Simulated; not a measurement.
# Y2Ge: one candidate structure, part 2 of 3

Where does Y2Ge go from the start given, cubic Laves (C15) type (Fd-3m, No. 227)?

DFT r2SCAN, scalar-relativistic, plane waves, PAW. Earlier steps stand in the parts before.

## Step 3: A loose first relaxation

Input file input.yaml:

```yaml
crystal:
  lattice:
    - [0.0, 4.1561323928, 4.1561323928]
    - [4.1561323928, 0.0, 4.1561323928]
    - [4.1561323928, 4.1561323928, 0.0]
  atoms:
    - { symbol: "Y", position: [0.625, 0.625, 0.625] }
    - { symbol: "Y", position: [0.125, 0.625, 0.625] }
    - { symbol: "Y", position: [0.625, 0.625, 0.125] }
    - { symbol: "Y", position: [0.625, 0.125, 0.625] }
    - { symbol: Ge, position: [0.0, 0.0, 0.0] }
    - { symbol: Ge, position: [0.25, 0.25, 0.25] }
basis:
  ecutwfc: 500
kpoints:
  mp_grid: { grid: [4, 4, 4] }
hamiltonian:
  xc: r2scan
scf:
  occupations: { method: gaussian, width: 0.1 }
  lower_state_search: "off"
output:
  forces: true
  stress: true
  eigenvalues: true
relax:
  adjacent_minimum: "off"
  f_tol: 0.04
  max_steps: 70
  cell: { stress_tol: 0.4 }
```

Started as:

```bash
> dft run input.yaml --threads 1 --pin off --max-ram 2560MiB --backend cpu --events-out ev --progress --plain --runs-dir out
```

The log of the run:

```text
Warning: RAYON_NUM_THREADS=1 ignored (pool sized by the plan → 1); use --threads N
Engine: dft, x86_64-unknown-linux-gnu
Pseudopotentials: kind: paw
Pseudopotential: Y, paw, valence charge 11, recommended cutoff 500 eV (meta_gga), Y.paw
Pseudopotential: Ge, paw, valence charge 14, recommended cutoff 500 eV (meta_gga), Ge.paw
Functional definition: r2SCAN
  parameter k0 = 0.174
  parameter k1 = 0.065
  parameter a1 = 4.9479
  exchange = r2scan_x(k0 = k0, k1 = k1, a1 = a1)
  correlation = r2scan_c
Crystal: 6 atoms, lattice volume = 143.581 Å³
Basis set: ecut = 500 eV, 3695 PW (Γ), exchange–correlation on 180×180×180 points (64 copies of the dense FFT grid, shifted against one another)
Bands: 44, of which v1, the nominal top of the filled ones, is band 36 counted from 1 (35 counted from 0)
Symmetry: 48 space group operations
Space group: Fd-3m (ITA 227), of the structure as read, at distance tolerance 5.2e-5 Å
k-points: 8 of 64
Non-local potential: Y, projectors of the file, l = 0: 3, l = 1: 2, l = 2: 2, l = 3: 1
Non-local potential: Ge, projectors of the file, l = 0: 2, l = 1: 2, l = 2: 3, l = 3: 1
PAW form: soft (Blöchl's): semilocal exchange-correlation on the pseudo side does not see the compensation charge
PAW frozen core: Y, regenerated for the run's functional (the file was generated under x = pbe(κ = 0.804, μ = 0.2195149727645171), c = pbe(β = 0.06672455060314922))
PAW frozen core: Ge, regenerated for the run's functional (the file was generated under x = pbe(κ = 0.804, μ = 0.2195149727645171), c = pbe(β = 0.06672455060314922))
PAW one-centre angular grid: Y, 590 points (default); XC on 160 Gauss nodes
PAW one-centre angular grid: Ge, 590 points (default); XC on 160 Gauss nodes
Initial density: superposition of atomic densities (neutral atoms: chi_scale 0, normalization atom), corrected by the library's trained network
Initial wavefunctions: pseudopotential atomic-orbital guess
Functional: x = r2scan, c = r2scan; τ floored in thin density (d = 2e-4 eV/Å³)
SCF iter   1: F=-24042.051831 eV  HF=-24041.971378 eV  |F-HF|=8.05e-2  |Δ(HF+E_count)|=         —  Δρ=7.29e-3  dr2=1.83e-1  dr2_τ=3.08e-2  ethr=1.77e-3  ⟨swp⟩=5.8  Hψ=1269  notcnv=0
preconditioner: auto → Kerker (q_TF=auto, 2.432 Å⁻¹)  [metal: Δε(μ)=0.054 eV  Ē_g=4.682 eV  σ=0.100 eV  W_gap=0.29  n_scr=26 (ndim 8)  ℏωp=13.9 eV  f_vac=0.000  D(μ)=6.69/eV (n_scr^D=58)]
SCF iter   2: F=-24042.141015 eV  HF=-24042.196274 eV  |F-HF|=5.53e-2  |Δ(HF+E_count)|=   2.25e-1  Δρ=4.34e-3  dr2=7.70e-2  dr2_τ=4.85e-4  ethr=2.54e-4  ⟨swp⟩=2.4  Hψ=753  notcnv=0  defer=13
SCF iter   3: F=-24042.185249 eV  HF=-24042.187106 eV  |F-HF|=1.86e-3  |Δ(HF+E_count)|=   9.17e-3  Δρ=1.24e-3  dr2=2.04e-3  dr2_τ=3.73e-4  ethr=1.07e-4  ⟨swp⟩=2.0  Hψ=436  notcnv=0  defer=13
SCF iter   4: F=-24042.187005 eV  HF=-24042.187047 eV  |F-HF|=4.23e-5  |Δ(HF+E_count)|=   5.87e-5  Δρ=4.90e-4  dr2=4.17e-4  dr2_τ=2.06e-5  ethr=2.83e-6  ⟨swp⟩=2.0  Hψ=627  notcnv=0  defer=13
SCF iter   5: F=-24042.187154 eV  HF=-24042.187176 eV  |F-HF|=2.13e-5  |Δ(HF+E_count)|=   1.29e-4  Δρ=2.02e-4  dr2=1.06e-4  dr2_τ=9.54e-7  ethr=5.79e-7  ⟨swp⟩=2.0  Hψ=456  notcnv=0  defer=13
SCF iter   6: F=-24042.187203 eV  HF=-24042.187205 eV  |F-HF|=1.45e-6  |Δ(HF+E_count)|=   2.91e-5  Δρ=6.77e-5  dr2=1.23e-5  dr2_τ=1.08e-7  ethr=1.48e-7  ⟨swp⟩=2.0  Hψ=446  notcnv=0  defer=13
SCF iter   7: F=-24042.187311 eV  HF=-24042.187310 eV  |F-HF|=1.46e-7  |Δ(HF+E_count)|=   1.06e-4  Δρ=1.28e-5  dr2=3.60e-7  dr2_τ=3.70e-9  ethr=1.71e-8  ⟨swp⟩=2.0  Hψ=429  notcnv=0  defer=13
SCF iter   8: F=-24042.187311 eV  HF=-24042.187311 eV  |F-HF|=7.17e-9  |Δ(HF+E_count)|=   2.75e-7  Δρ=2.44e-6  dr2=1.05e-8  dr2_τ=1.06e-9  ethr=1.39e-10  ⟨swp⟩=12.4  Hψ=1355  notcnv=0
SCF 1 converged in 8 iterations: F = -24042.187311 eV  dr2 = 1.05e-8
relax step   1: F+E_penalty+E_count = -24042.18731076 eV  Δ(F+E_penalty+E_count) = +0.000e0 eV  max|allowed force component| = 1.927e-17 eV/Å  Δτ_max = 0.0000 Å  P = +5.812 GPa  Ω = 143.581 Å³  (8 SCF iters, dr2 threshold 1.00e-7 eV, accepted)
Crystal: 6 atoms, lattice volume = 163.774 Å³
Basis set: ecut = 500 eV, 4111 PW (Γ), exchange–correlation on 180×180×180 points (64 copies of the dense FFT grid, shifted against one another)
Initial density: handed on by an earlier stage of this run
Initial wavefunctions: those handed on with the density
iter 1 solved again at ethr=1.73e-3 eV; its pass at ethr=3.10e-3 eV (dr2=1.24e0 eV) is discarded
SCF iter   1: F=-24041.567848 eV  HF=-24041.581775 eV  |F-HF|=1.39e-2  |Δ(HF+E_count)|=         —  Δρ=1.28e-2  dr2=1.26e0  dr2_τ=6.08e-1  ethr=1.73e-3  ⟨swp⟩=1.0  Hψ=1723  notcnv=0
preconditioner: auto → Kerker (q_TF=auto, 2.379 Å⁻¹)  [metal: Δε(μ)=0.101 eV  Ē_g=4.339 eV  σ=0.100 eV  W_gap=0.45  n_scr=26 (ndim 8)  ℏωp=13.0 eV  f_vac=0.000  D(μ)=5.81/eV (n_scr^D=58)]
SCF iter   2: F=-24042.273149 eV  HF=-24042.488935 eV  |F-HF|=2.16e-1  |Δ(HF+E_count)|=   9.07e-1  Δρ=5.89e-3  dr2=2.82e-1  dr2_τ=3.37e-3  ethr=1.73e-3  ⟨swp⟩=2.1  Hψ=525  notcnv=0
preconditioner: auto → Resta (q_TF=auto, 2.379 Å⁻¹)  ε∞=10.2  [insulator: Δε(μ)=0.141 eV  Ē_g=4.280 eV  σ=0.100 eV  W_gap=0.61  n_scr=26 (ndim 8)  ℏωp=13.0 eV  f_vac=0.000  D(μ)=5.70/eV (n_scr^D=58)  ε∞_Penn≈10.2]
SCF iter   3: F=-24042.447003 eV  HF=-24042.455474 eV  |F-HF|=8.47e-3  |Δ(HF+E_count)|=   3.35e-2  Δρ=2.10e-3  dr2=1.34e-2  dr2_τ=9.53e-4  ethr=3.92e-4  ⟨swp⟩=2.2  Hψ=559  notcnv=0  defer=5
SCF iter   4: F=-24042.454785 eV  HF=-24042.454377 eV  |F-HF|=4.08e-4  |Δ(HF+E_count)|=   1.10e-3  Δρ=1.05e-3  dr2=2.62e-3  dr2_τ=6.57e-5  ethr=1.86e-5  ⟨swp⟩=2.0  Hψ=621  notcnv=0  defer=5
SCF iter   5: F=-24042.455412 eV  HF=-24042.455451 eV  |F-HF|=3.86e-5  |Δ(HF+E_count)|=   1.07e-3  Δρ=4.09e-4  dr2=2.42e-4  dr2_τ=1.70e-4  ethr=3.64e-6  ⟨swp⟩=2.0  Hψ=627  notcnv=0  defer=5
SCF iter   6: F=-24042.455604 eV  HF=-24042.455607 eV  |F-HF|=3.39e-6  |Δ(HF+E_count)|=   1.56e-4  Δρ=2.29e-4  dr2=1.02e-4  dr2_τ=4.91e-6  ethr=3.36e-7  ⟨swp⟩=2.0  Hψ=601  notcnv=0  defer=10
SCF iter   7: F=-24042.455641 eV  HF=-24042.455640 eV  |F-HF|=8.19e-7  |Δ(HF+E_count)|=   3.25e-5  Δρ=4.29e-5  dr2=4.25e-6  dr2_τ=1.13e-7  ethr=1.42e-7  ⟨swp⟩=2.6  Hψ=605  notcnv=0  defer=10
SCF iter   8: F=-24042.455643 eV  HF=-24042.455643 eV  |F-HF|=1.37e-8  |Δ(HF+E_count)|=   3.02e-6  Δρ=9.05e-6  dr2=1.51e-7  dr2_τ=7.46e-9  ethr=8.33e-10  ⟨swp⟩=10.2  Hψ=1540  notcnv=0
SCF 2 converged in 8 iterations: F = -24042.455643 eV  dr2 = 1.51e-7
relax step   2: F+E_penalty+E_count = -24042.45564295 eV  Δ(F+E_penalty+E_count) = -2.683e-1 eV  max|allowed force component| = 7.209e-17 eV/Å  Δτ_max = 0.0000 Å  P = -0.792 GPa  Ω = 163.774 Å³  energy of the carried Pulay correction = -4.836e-3 eV  (8 SCF iters, dr2 threshold 6.00e-7 eV, accepted)
Crystal: 6 atoms, lattice volume = 161.058 Å³
Basis set: ecut = 500 eV, 4015 PW (Γ), exchange–correlation on 180×180×180 points (64 copies of the dense FFT grid, shifted against one another)
iter 1 solved again at ethr=2.41e-5 eV; its pass at ethr=3.10e-3 eV (dr2=1.74e-2 eV) is discarded
SCF iter   1: F=-24042.450546 eV  HF=-24042.448388 eV  |F-HF|=2.16e-3  |Δ(HF+E_count)|=         —  Δρ=1.53e-3  dr2=1.82e-2  dr2_τ=9.22e-3  ethr=2.41e-5  ⟨swp⟩=1.1  Hψ=1560  notcnv=0
preconditioner: auto → Resta (q_TF=auto, 2.386 Å⁻¹)  ε∞=10.6  [insulator: Δε(μ)=0.144 eV  Ē_g=4.230 eV  σ=0.100 eV  W_gap=0.64  n_scr=26 (ndim 8)  ℏωp=13.1 eV  f_vac=0.000  D(μ)=6.62/eV (n_scr^D=58)  ε∞_Penn≈10.6]
SCF iter   2: F=-24042.463019 eV  HF=-24042.463931 eV  |F-HF|=9.13e-4  |Δ(HF+E_count)|=   1.55e-2  Δρ=5.05e-4  dr2=1.50e-3  dr2_τ=1.02e-4  ethr=2.41e-5  ⟨swp⟩=2.0  Hψ=478  notcnv=0
SCF iter   3: F=-24042.463939 eV  HF=-24042.463963 eV  |F-HF|=2.40e-5  |Δ(HF+E_count)|=   3.12e-5  Δρ=1.95e-4  dr2=1.16e-4  dr2_τ=9.49e-7  ethr=2.08e-6  ⟨swp⟩=2.0  Hψ=449  notcnv=0
SCF iter   4: F=-24042.464109 eV  HF=-24042.464103 eV  |F-HF|=5.86e-6  |Δ(HF+E_count)|=   1.41e-4  Δρ=9.23e-5  dr2=1.86e-5  dr2_τ=3.12e-7  ethr=1.61e-7  ⟨swp⟩=3.0  Hψ=612  notcnv=0
SCF iter   5: F=-24042.464114 eV  HF=-24042.464113 eV  |F-HF|=3.80e-7  |Δ(HF+E_count)|=   9.98e-6  Δρ=3.07e-5  dr2=2.64e-6  dr2_τ=4.24e-8  ethr=2.59e-8  ⟨swp⟩=2.0  Hψ=607  notcnv=0
SCF iter   6: F=-24042.464115 eV  HF=-24042.464115 eV  |F-HF|=1.08e-7  |Δ(HF+E_count)|=   1.38e-6  Δρ=7.13e-6  dr2=1.05e-7  dr2_τ=2.60e-8  ethr=8.33e-10  ⟨swp⟩=6.6  Hψ=1344  notcnv=0
SCF 3 converged in 6 iterations: F = -24042.464115 eV  dr2 = 1.05e-7
relax step   3: F+E_penalty+E_count = -24042.46411482 eV  Δ(F+E_penalty+E_count) = -8.472e-3 eV  max|allowed force component| = 8.018e-17 eV/Å  Δτ_max = 0.0000 Å  P = -0.125 GPa  Ω = 161.058 Å³  energy of the carried Pulay correction = -4.223e-3 eV  (6 SCF iters, dr2 threshold 6.00e-7 eV, accepted)
Initial wavefunctions: pseudopotential atomic-orbital guess (no wavefunctions were taken with the density)
iter 1 solved again at ethr=4.90e-8 eV; its pass at ethr=3.10e-3 eV (dr2=3.53e-5 eV) is discarded
SCF iter   1: F=-24042.469205 eV  HF=-24042.467727 eV  |F-HF|=1.48e-3  |Δ(HF+E_count)|=         —  Δρ=3.31e-4  dr2=9.44e-6  dr2_τ=5.23e-5  ethr=4.90e-8  ⟨swp⟩=3.8  Hψ=2300  notcnv=0
preconditioner: auto → Resta (q_TF=auto, 2.386 Å⁻¹)  ε∞=10.5  [insulator: Δε(μ)=0.151 eV  Ē_g=4.248 eV  σ=0.100 eV  W_gap=0.67  n_scr=26 (ndim 8)  ℏωp=13.1 eV  f_vac=0.000  D(μ)=6.36/eV (n_scr^D=58)  ε∞_Penn≈10.5]
SCF iter   2: F=-24042.469198 eV  HF=-24042.468760 eV  |F-HF|=4.38e-4  |Δ(HF+E_count)|=   1.03e-3  Δρ=1.74e-4  dr2=3.71e-6  dr2_τ=9.79e-6  ethr=1.31e-8  ⟨swp⟩=2.0  Hψ=642  notcnv=0
SCF iter   3: F=-24042.469078 eV  HF=-24042.469053 eV  |F-HF|=2.54e-5  |Δ(HF+E_count)|=   2.93e-4  Δρ=4.46e-5  dr2=3.35e-7  dr2_τ=6.07e-7  ethr=5.16e-9  ⟨swp⟩=3.0  Hψ=668  notcnv=0
SCF iter   4: F=-24042.469079 eV  HF=-24042.469078 eV  |F-HF|=5.24e-7  |Δ(HF+E_count)|=   2.54e-5  Δρ=7.22e-6  dr2=4.78e-8  dr2_τ=1.06e-8  ethr=4.65e-10  ⟨swp⟩=2.0  Hψ=611  notcnv=0
SCF iter   5: F=-24042.469079 eV  HF=-24042.469079 eV  |F-HF|=1.38e-8  |Δ(HF+E_count)|=   5.30e-7  Δρ=1.57e-6  dr2=5.01e-9  dr2_τ=2.86e-10  ethr=6.64e-11  ⟨swp⟩=2.0  Hψ=607  notcnv=0
SCF iter   6: F=-24042.469079 eV  HF=-24042.469079 eV  |F-HF|=5.24e-10  |Δ(HF+E_count)|=   1.64e-8  Δρ=4.94e-7  dr2=6.19e-10  dr2_τ=2.84e-11  ethr=5.33e-12  ⟨swp⟩=7.8  Hψ=1186  notcnv=0
SCF 4 converged in 6 iterations: F = -24042.469079 eV  dr2 = 6.19e-10
relax step   4: F+E_penalty+E_count = -24042.46907895 eV  Δ(F+E_penalty+E_count) = -4.964e-3 eV  max|allowed force component| = 7.826e-17 eV/Å  Δτ_max = 0.0000 Å  P = -0.115 GPa  Ω = 161.058 Å³  stress off target by 1.15e-1 GPa  SCF on the basis re-selected at this cell (its energy is not comparable with the rows above)  (6 SCF iters)
basis re-selected at this cell: Δ(F+E_penalty+E_count) = -4.964e-3 eV, ΔP = +0.011 GPa vs the last step (what re-selecting the basis moved, of the pressure what is left beyond the Pulay correction that the steps carried, after the strain that the cell walked since its last selection, with what the two solves' SCF thresholds leave and, on support functions, any second-order correction that the steps lacked; it is no measure of the basis error at this ecutwfc). This SCF's stress stands 1.15e-1 GPa from its target on what of the cell is left free (relax.cell.stress_tol is 4.00e-1 GPa) and its largest allowed force component is 7.83e-17 eV/Å (relax.f_tol is 4.00e-2 eV/Å): within both
SCF converged after 6 iterations
Free energy (F): -24042.469079 eV
Harris-Foulkes:  -24042.469079 eV  (|F-HF|=5.24e-10)
Internal energy: -24042.437268 eV  (E = F + TS)
E sigma→0 (E₀):  -24042.453174 eV
Entropy (-TS):   -0.031811 eV (-5.302 meV/atom)
Fermi energy:    10.118978 eV
--- Per-component energies (eV) ---
  E_band       = -741.239419
  E_kinetic    = 1447.112752
  E_local      = -7095.247078  (includes V_loc(G=0)·N_el)
  E_nonlocal   = 1038.472863
  E_hartree    = 2840.887291
  E_xc         = -809.797198
  E_vxc        = -1025.089473  (∫ρ·V_xc dr)
  E_paw        = -15432.929829  (= ΣΔE_a)
  E_vpaw       = -845.269673  (= ΣTr[D̂ρ^β])
  E_aug_tail   = 0.000042  (compensation charges beyond the density's cutoff)
  E_vtau       = 57.007231  (kinetic-family band-sum trace: ∫τ·v_τ [+ j·A + Jᵃ·Aᵃ] dr)
  E_ewald      = -6028.148766
  E_core_change = -2.787345  (= ΣΔE_core)
  E_smearing   = -0.031811  (= −TS)
  E_closure    = 0.000000  (closes the sum)
  Σ components = -24042.469079   (vs F -24042.469079, Δ=0.00e0)
--- Forces (eV/Å), atoms counted from 1 ---
  atom   1  Y      0.00000000    -0.00000000     0.00000000
  atom   2  Y      0.00000000    -0.00000000     0.00000000
  atom   3  Y      0.00000000    -0.00000000    -0.00000000
  atom   4  Y      0.00000000    -0.00000000    -0.00000000
  atom   5  Ge     0.00000000     0.00000000     0.00000000
  atom   6  Ge     0.00000000    -0.00000000    -0.00000000
  max |Σ_I F_I| component: 1.62e-17 eV/Å
--- Stress (GPa, compression-positive) ---
       -0.114791       0.000000      -0.000000
        0.000000      -0.114791      -0.000000
       -0.000000       0.000000      -0.114791
  P = ⅓ Tr σ = -0.1148 GPa (-1.148 kbar)
--- Band table (eV; the first three rows and the last of 8) ---
  k-point 0: bands = ["-34.2766", "-33.9766", "-33.9766", "-33.9766", "-14.8892", "-14.5118", "-14.5118", "-14.5046", "-14.5046", "-14.5046", "-14.5027", "-14.5027", "-14.5021", "-14.5021", "-14.5021", "-13.9900", "-13.9900", "-13.9900", "-13.7086", "-13.7086", "-13.0542", "-13.0542", "-13.0542", "-12.8180", "-12.8180", "-12.8180", "1.1202", "3.5784", "6.4226", "7.4049", "7.4049", "7.4049", "8.9034", "8.9034", "8.9034", "9.9279", "9.9279", "9.9279", "10.4929", "10.4929", "11.7667", "14.2924", "14.2924", "14.5056"]
  k-point 1: bands = ["-34.2461", "-34.0092", "-33.9767", "-33.9767", "-14.7303", "-14.5098", "-14.5098", "-14.5063", "-14.5063", "-14.5054", "-14.5035", "-14.5035", "-14.4996", "-14.4996", "-14.4990", "-13.9391", "-13.9225", "-13.9225", "-13.6639", "-13.6639", "-13.1604", "-13.1604", "-13.0863", "-13.0540", "-12.8434", "-12.8434", "1.4132", "3.1446", "6.7638", "7.6775", "7.6775", "7.9512", "8.5717", "8.9305", "8.9305", "10.0005", "10.0005", "10.0737", "10.9298", "10.9298", "12.5936", "12.5936", "12.7125", "12.9737"]
  k-point 2: bands = ["-34.2034", "-34.0540", "-33.9768", "-33.9768", "-14.5531", "-14.5079", "-14.5079", "-14.5073", "-14.5073", "-14.5042", "-14.5037", "-14.5037", "-14.4984", "-14.4984", "-14.4924", "-13.8683", "-13.8683", "-13.6510", "-13.6146", "-13.4745", "-13.4745", "-13.4090", "-13.4090", "-13.0538", "-12.8577", "-12.8577", "1.8654", "2.6494", "6.5540", "8.0528", "8.0528", "8.1549", "8.8739", "8.8739", "10.0688", "10.0688", "10.2771", "10.7704", "11.3801", "11.6930", "11.6930", "11.7116", "11.7710", "11.7710"]
  k-point 7: bands = ["-34.1293", "-34.1293", "-33.9770", "-33.9770", "-14.5067", "-14.5067", "-14.5066", "-14.5066", "-14.5047", "-14.5047", "-14.5018", "-14.5018", "-14.4990", "-14.4990", "-14.1463", "-14.1463", "-13.7528", "-13.7528", "-13.5036", "-13.5036", "-13.4848", "-13.4848", "-13.2018", "-13.2018", "-12.9834", "-12.9834", "2.2978", "2.2978", "7.0413", "7.0413", "8.7276", "8.7276", "9.1784", "9.1784", "9.8876", "9.8876", "10.2992", "10.2992", "11.2982", "11.2982", "12.1077", "12.1077", "12.3590", "12.3590"]
--- Relaxed structure (3 steps of the walk, 3 accepted, 1 SCFs on fresh bases) ---
  F+E_penalty+E_count = -24042.46907895 eV   max|allowed force component| = 7.826e-17 eV/Å   (the final SCF, on the basis selected at the relaxed cell)
  cell:  # Å, volume = 161.0578 Å³
    - [4.474373566386441e-34, 4.3183437969675165, 4.3183437969675165]
    - [4.3183437969675165, 1.3200198172720137e-33, 4.3183437969675165]
    - [4.3183437969675165, 4.3183437969675165, -4.139989776727667e-34]
  atoms:
    - { symbol: Y, position: [0.6249999999999999, 0.6249999999999999, 0.6249999999999999] }
    - { symbol: Y, position: [0.1250000000000001, 0.6249999999999999, 0.6249999999999999] }
    - { symbol: Y, position: [0.6249999999999999, 0.6249999999999999, 0.1250000000000001] }
    - { symbol: Y, position: [0.6249999999999999, 0.1250000000000001, 0.6249999999999999] }
    - { symbol: Ge, position: [-7.222315957178093e-36, 2.644998019545086e-35, 2.683211996587678e-35] }
    - { symbol: Ge, position: [0.24999999999999997, 0.24999999999999997, 0.24999999999999997] }
```

It took 32 s on 1 thread of Intel Xeon Platinum 8488C (Sapphire Rapids), shared host; peak memory 0.87 GiB.

The steps of the relaxation:

```csv
step,energy from step 1 (eV/cell),largest force component (eV/Å),pressure (GPa),volume (Å³)
1,0.0000,0.0000,5.81,143.58
2,-0.2683,0.0000,-0.79,163.77
3,-0.2768,0.0000,-0.13,161.06
4,-0.2818,0.0000,-0.11,161.06
```

Step 1 is the start. Step 4 repeats the geometry before it on a plane-wave basis chosen anew for that cell, so its energy need not be comparable with the rows above.

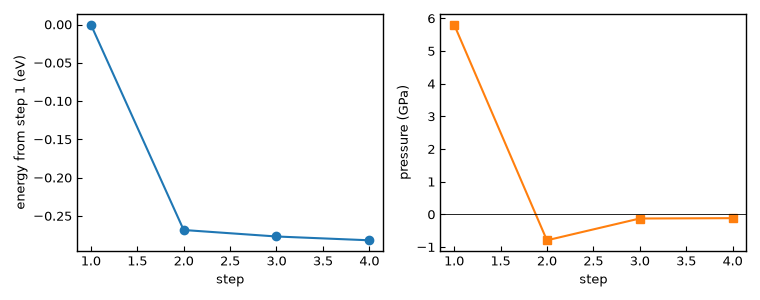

Energy and pressure along the relaxation.

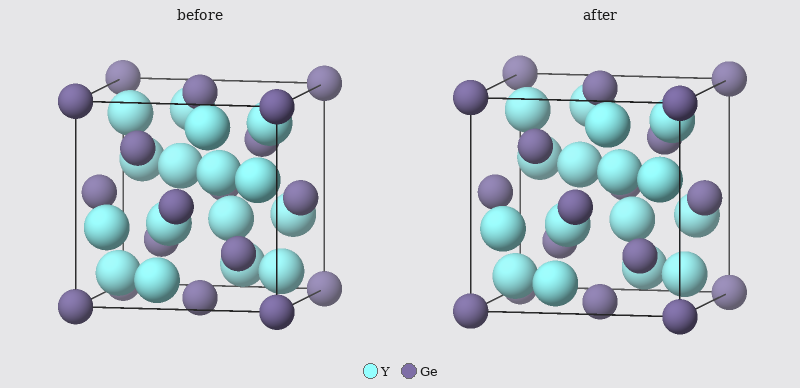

The structure before (left) and after (right) the relaxation, drawn at the same scale.

Lengths and angles in the start's conventional setting:

|  | before | after | change |
| --- | --- | --- | --- |
| a (Å) | 8.312 | 8.637 | +3.9 % |
| b (Å) | 8.312 | 8.637 | +3.9 % |
| c (Å) | 8.312 | 8.637 | +3.9 % |
| volume (Å³/atom) | 23.93 | 26.84 | +12.2 % |
| shortest distance (Å) | 2.939 | 3.054 | +3.9 % |
| space group (0.01 Å) | Fd-3m | Fd-3m | same |

The run keeps the 48 symmetry operations of the start, so it could not have lowered the symmetry.

[end of part 2 of 3]
